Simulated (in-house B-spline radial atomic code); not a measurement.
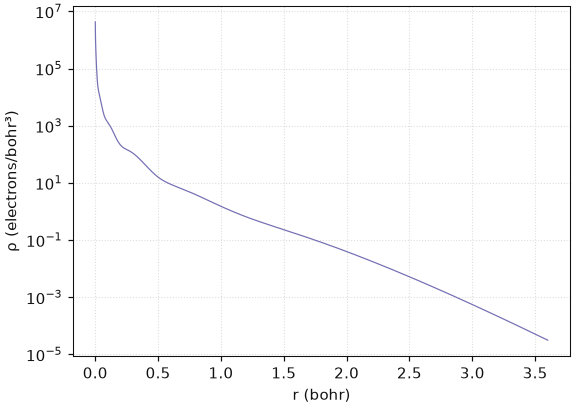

U⁹⁺ (Z = 92, 83 electrons); electrons: [Xe] 4f14 5d10 6s2 6p3 (open shells shared over both j by 2j + 1). The calculation used an in-house B-spline radial code at this level: Dirac-Coulomb PBE, spherical fractional occupations, Fermi nucleus, basis-set limit.

The plot shows the electron density ρ(r) on a logarithmic scale.

Q: Read the plot.

Answer: The density falls from 4.3×10⁶ electrons/bohr³ at the inner end (r = 0.00022 bohr) to 0.001 at r = 2.87 bohr, a common measure of the size of an atom or ion. The steps in the slope mark the shells; the radial density has its minima at 0.018, 0.074 and 0.21 bohr.

The calculation behind this took 3.4 s of wall time on one thread (processor not recorded).
